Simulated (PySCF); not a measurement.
**Run report: Rh⁻, atomic calculation**

System: Rh⁻, configuration 1s2 2s2 2p6 3s2 3p6 3d10 4s2 4p6 4d8 5s2, multiplicity 3.
Method: unrestricted PBE, x2c-TZVPPall plus 1 even-tempered diffuse shell per l, spin-free X2C-1e, Gaussian nucleus (PySCF).

### Input
```python
from pyscf import gto, scf, dft, mp, cc
import basis_set_exchange as bse
mol = gto.M(atom="Rh 0 0 0", charge=-1, spin=2, symmetry="D2h",
            basis=gto.basis.parse(bse.get_basis("x2c-TZVPPall", elements=["Rh"], fmt="nwchem", augment_diffuse=1)),
            nucmod="G")
mf = dft.UKS(mol, xc="PBE").sfx2c1e()
mf.irrep_nelec = {'Ag': (9, 7), 'B1g': (2, 2), 'B2g': (2, 2), 'B3g': (2, 2), 'B1u': (3, 3), 'B2u': (3, 3), 'B3u': (3, 3)}
mf.kernel()
```

The script is an equivalent of what the driver set up; the driver started from orbitals of its own, so the log can be shorter than this script's would be, and it computed the properties (radii, ⟨L²⟩, response) afterwards. It held the occupations shell by shell, which the script's counts by irreducible representation don't always enforce.

Hardware: 1 CPU thread, shared host.

### Log (extracts)
```
damping factor = 0
level_shift factor = 0
DIIS = <class 'pyscf.scf.diis.CDIIS'>
diis_start_cycle = 1
diis_space = 10
diis_damp = 0
SCF conv_tol = 1e-09
SCF conv_tol_grad = None
number electrons alpha = 24  beta = 22
XC functionals = PBE
    J. P. Perdew, K. Burke, and M. Ernzerhof.,  Phys. Rev. Lett. 77, 3865 (1996)
    J. P. Perdew, K. Burke, and M. Ernzerhof.,  Phys. Rev. Lett. 78, 1396 (1997)
    J. P. Perdew, K. Burke, and M. Ernzerhof.,  Phys. Rev. Lett. 77, 3865 (1996)
    J. P. Perdew, K. Burke, and M. Ernzerhof.,  Phys. Rev. Lett. 78, 1396 (1997)
cycle= 1 E= -4783.2453535921  delta_E= -0.0279  |g|= 0.109  |ddm|= 0.691
cycle= 2 E= -4783.24017903569  delta_E= 0.00517  |g|= 0.174  |ddm|= 0.149
cycle= 3 E= -4783.24661524051  delta_E= -0.00644  |g|= 0.036  |ddm|= 0.14
cycle= 4 E= -4783.24722228559  delta_E= -0.000607  |g|= 0.00632  |ddm|= 0.0731
cycle= 5 E= -4783.24724425682  delta_E= -2.2e-05  |g|= 0.000137  |ddm|= 0.0117
cycle= 6 E= -4783.24724426939  delta_E= -1.26e-08  |g|= 1.18e-05  |ddm|= 0.000585
cycle= 7 E= -4783.24724426958  delta_E= -1.89e-10  |g|= 7.19e-06  |ddm|= 0.000107
converged SCF energy = -4783.24724426958  <S^2> = 2.0121424  2S+1 = 3.008084
```

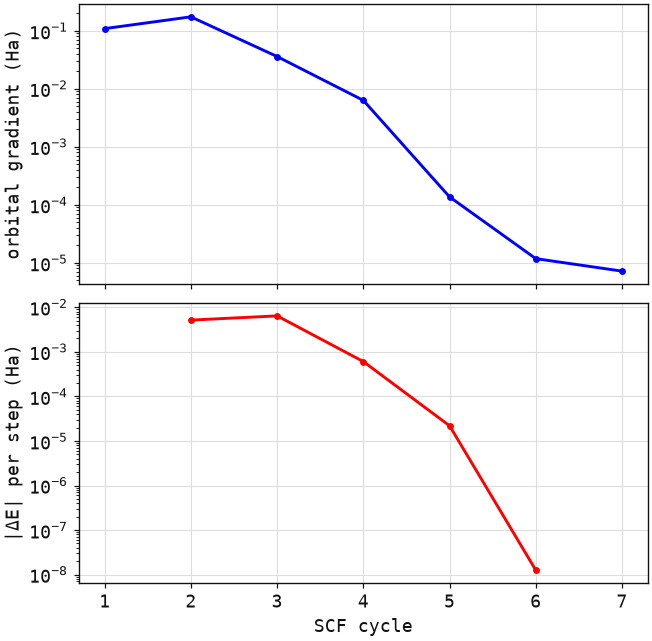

Fig. 1: Convergence: orbital gradient and change of the energy from step to step (the smallest changes aren't drawn) against the SCF cycle. The residual falls almost steadily, with no more than small rises or pauses. It goes from 0.11 to 7.2×10⁻⁶ in 7 steps.

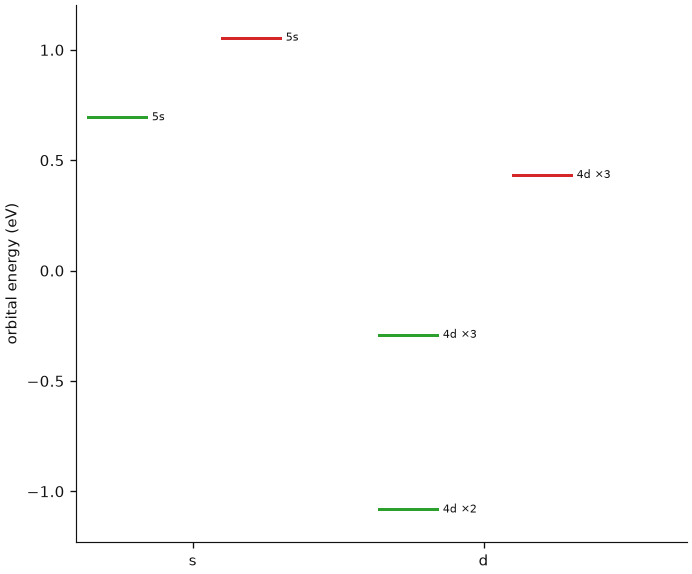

Fig. 2: Orbital energies of the mean field, from the top down to −1.08 eV, by angular momentum, α spin at the left of each column and β at the right; ×n counts the orbitals under one label. The highest filled orbital is 5s β at 1.06 eV, the lowest empty one d β at 1.24 eV. A filled level above zero isn't a property of the atom (see the remarks).

### Results in brief

| quantity | value |
| --- | --- |
| outcome | converged; a filled orbital lies above zero |
| total energy | −4783.2472 hartree |
| ⟨S²⟩ | 2.012 |
| ⟨L²⟩ | 12.02 |
| SCF iterations | 7 |
| CPU time | 2.1 s (integrals apart) |

### Remarks

The highest filled orbital (5s, 1.06 eV) lies above zero. That is common for anions, where the functional's self-interaction leaves the outer electrons unbound; only the finite basis holds them, so such levels depend on it.
